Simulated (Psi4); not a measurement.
# Run report: GaNH$_{3}$, optimise calculation

The run: optimise calculation of GaNH$_{3}$, multiplicity 2, SMILES [NH2][GaH]. Method and program: PBE/STO-3G, UKS, dispersion D3(BJ) (Psi4 1.11).

The run did not end well. The atoms were displaced at random from an optimised geometry.

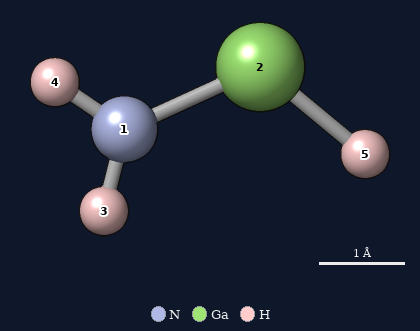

The input geometry (ball-and-stick view, seen at a tilt; atoms are numbered from 1 in the order of the input). Sticks mark near contacts.

### What the run reported

| quantity | value |
| --- | --- |
| outcome | not converged |
| hardware | 1 thread of Intel Xeon (Granite Rapids), 64 GiB of memory available, shared host |
| wall time | 21 s |
| peak memory | 0.32 GiB |

### Diagnosis

The run did not converge: “psi4.driver.p4util.exceptions.SCFConvergenceError: Could not converge SCF iterations in 150 iterations.” Its last values are not results. Further notes kept with the run: occupations held by overlap or a lasting level shift; may not be the lowest state.

### The input (run_ase.py)
```python
import numpy as np
from ase.calculators.psi4 import Psi4
from ase.io import read
from ase.optimize import BFGSLineSearch

mol = read('gah3n.xyz')
calc = Psi4(atoms=mol, method='pbe-d3(bj)', basis='STO-3G', memory='1600MB', num_threads=1, charge=0, multiplicity=2, label='gah3n', reference='uks')
calc.psi4.set_options({'df_basis_scf': 'def2-universal-jkfit', 'level_shift': 0.3, 'level_shift_cutoff': 1e-09, 'd_convergence': 1e-06, 'maxiter': 150})
mol.calc = calc

opt = BFGSLineSearch(mol)
done = opt.run(fmax=0.02, steps=60)
print('converged:', done)
for s, p in zip(mol.symbols, mol.positions):
    print(f'{s:2s} {p[0]:12.6f} {p[1]:12.6f} {p[2]:12.6f}')
```

### File gah3n.xyz
```
5
GaH3N
N     -0.126233    -0.673274     0.064538
Ga     0.861142     0.759165     0.484109
H     -0.878008    -0.718762    -0.592039
H     -0.050205    -1.538041     0.566926
H      0.583044     2.123882    -0.376845
```

Run as:
```bash
python run_ase.py
```

### What the program printed
```
gradient() will perform analytic gradient computation.

   => Loading Basis Set <=

    Name: STO-3G
    Role: ORBITAL
    Keyword: BASIS

   => PBE-D3(BJ): Empirical Dispersion <=

        s6 =       1.000000
        s8 =       0.787500
        a1 =       0.428900
        a2 =       4.440700

         ---------------------------------------------------------
                                   SCF
                              UKS Reference
                        1 Threads,   1525 MiB Core
         ---------------------------------------------------------

  ==> Geometry <==

    Molecular point group: c1
    Full point group: C1

    Geometry (in Angstrom), charge = 0, multiplicity = 2:

       Center              X                  Y                   Z               Mass
    ------------   -----------------  -----------------  -----------------  -----------------
         N           -0.792175672309    -1.170806986430    -0.329473415803    14.003074004430
         GA           0.195199327691     0.261632013570     0.090097584197    68.925573500000
         H           -1.543950672309    -1.216294986430    -0.986050415803     1.007825032230
         H           -0.716147672309    -2.035573986430     0.172914584197     1.007825032230
         H           -0.082898672309     1.626349013570    -0.770856415803     1.007825032230

  Running in c1 symmetry.

  Rotational constants: A =      4.91013  B =      0.35985  C =      0.33534 [cm^-1]
  Rotational constants: A = 147202.02086  B =  10788.06047  C =  10053.38513 [MHz]
  Nuclear repulsion =   96.613068444831455

  Charge       = 0
  Multiplicity = 2
  Electrons    = 41
  Nalpha       = 21
  Nbeta        = 20

  ==> Algorithm <==

  SCF Algorithm Type is DF.
  DIIS enabled.
  MOM disabled.
  Fractional occupation disabled.
  Guess Type is SAD.
  Energy threshold   = 1.00e-08
  Density threshold  = 1.00e-06
  Integral threshold = 1.00e-12

  ==> Primary Basis <==

  Basis Set: STO-3G
    Blend: STO-3G
    Number of shells: 14
    Number of basis functions: 26
    Number of Cartesian functions: 27
    Spherical Harmonics?: true
    Max angular momentum: 2

  ==> DFT Potential <==

   => LibXC <=

    Version 7.1.2

   => Composite Functional: PBE-D3BJ2B <=

    PBE GGA Exchange-Correlation Functional

    Deriv               =              1
    GGA                 =           TRUE
    Meta                =          FALSE

    Exchange Hybrid     =          FALSE
    MP2 Hybrid          =          FALSE

   => Exchange Functionals <=

    1.0000     XC_GGA_X_PBE

   => Correlation Functionals <=

    1.0000     XC_GGA_C_PBE

   => LibXC Density Thresholds  <==

    XC_GGA_C_PBE:  1.00E-12
    XC_GGA_X_PBE:  1.00E-15

   => Molecular Quadrature <=

    Radial Scheme          =       TREUTLER
    Pruning Scheme         =           NONE
    Nuclear Scheme         =       TREUTLER

    Blocking Scheme        =         OCTREE
    BS radius alpha        =              1
    Pruning alpha          =              1
    Radial Points          =             75
    Spherical Points       =            302
    Total Points           =         107224
    Total Blocks           =            858
    Max Points             =            255
    Max Functions          =             26
    Weights Tolerance      =       1.00E-15

   => Loading Basis Set <=

    Name: DEF2-UNIVERSAL-JKFIT
    Role: JKFIT
    Keyword: DF_BASIS_SCF

  ==> Integral Setup <==

  DFHelper Memory: AOs need 0.003 GiB; user supplied 1.062 GiB.
  SCF_SUBTYPE=INCORE selected. In-core MEM_DF algorithm will be used.
  Using in-core AOs.

  ==> MemDFJK: Density-Fitted J/K Matrices <==

    J tasked:                   Yes
    K tasked:                    No
    wK tasked:                   No
    Memory [MiB]:              1087
    Algorithm:                 Core
    Schwarz Cutoff:           1E-12
    Mask sparsity (%):       1.4793
    Fitting Condition:        1E-10

   => Auxiliary Basis Set <=

  Basis Set: DEF2-UNIVERSAL-JKFIT
    Blend: DEF2-UNIVERSAL-JKFIT
    Number of shells: 103
    Number of basis functions: 397
    Number of Cartesian functions: 524
    Spherical Harmonics?: true
    Max angular momentum: 5

  Cached 100.0% of DFT collocation blocks in 0.056 [GiB].

  Minimum eigenvalue in the overlap matrix is 2.7804751259E-01.
  Reciprocal condition number of the overlap matrix is 1.2684150139E-01.
    Using symmetric orthogonalization.

  ==> Pre-Iterations <==

  SCF Guess: Superposition of Atomic Densities via on-the-fly atomic UHF (no occupation information).

   -------------------------
    Irrep   Nso     Nmo
   -------------------------
     A         26      26
   -------------------------
    Total      26      26
   -------------------------

  ==> Iterations <==

                           Total Energy        Delta E     RMS |[F,P]|

   @DF-UKS iter SAD: -1955.59549490819563   -1.95560e+03   0.00000e+00
   @DF-UKS iter   1: -1956.34280081106317   -7.47306e-01   4.05887e-02 ADIIS/DIIS/SHIFT
   @DF-UKS iter   2: -1913.54286384051125    4.27999e+01   1.21977e-01 ADIIS/SHIFT
   @DF-UKS iter   3: -1921.99969558914108   -8.45683e+00   2.60013e-01 ADIIS/SHIFT
   @DF-UKS iter   4: -1931.64476812542648   -9.64507e+00   2.77202e-01 ADIIS/SHIFT
   @DF-UKS iter   5: -1940.42704286338085   -8.78227e+00   2.37469e-01 ADIIS/SHIFT
   @DF-UKS iter   6: -1946.06161412086522   -5.63457e+00   1.74025e-01 ADIIS/SHIFT
   @DF-UKS iter   7: -1950.98177960369298   -4.92017e+00   1.38799e-01 ADIIS/SHIFT
   @DF-UKS iter   8: -1955.10807250751373   -4.12629e+00   8.37543e-02 ADIIS/DIIS/SHIFT
   @DF-UKS iter   9: -1957.41873521741854   -2.31066e+00   1.71222e-02 ADIIS/DIIS/SHIFT
[... 131 lines of further cycles ...]
   @DF-UKS iter 141: -1957.63444921247242   -2.24537e-05   8.77107e-05 DIIS/SHIFT
   @DF-UKS iter 142: -1957.63446089924287   -1.16868e-05   6.09563e-05 DIIS/SHIFT
   @DF-UKS iter 143: -1957.63446950830394   -8.60906e-06   5.46021e-05 DIIS/SHIFT
   @DF-UKS iter 144: -1957.63446577763034    3.73067e-06   1.33359e-04 ADIIS/DIIS/SHIFT
   @DF-UKS iter 145: -1957.63446447362116    1.30401e-06   1.39436e-04 ADIIS/DIIS/SHIFT
   @DF-UKS iter 146: -1957.63447309795333   -8.62433e-06   8.55394e-05 DIIS/SHIFT
   @DF-UKS iter 147: -1957.63447442683150   -1.32888e-06   1.11810e-04 ADIIS/DIIS/SHIFT
   @DF-UKS iter 148: -1957.63448755580794   -1.31290e-05   5.50715e-05 DIIS/SHIFT
   @DF-UKS iter 149: -1957.63449482865440   -7.27285e-06   5.25967e-05 DIIS/SHIFT
   @DF-UKS iter 150: -1957.63449831950720   -3.49085e-06   7.55446e-05 DIIS/SHIFT

PsiException: Could not converge SCF iterations in 150 iterations.

  Failed to converge.
```

### Standard output
```
psi4.driver.p4util.exceptions.SCFConvergenceError: Could not converge SCF iterations in 150 iterations.
```
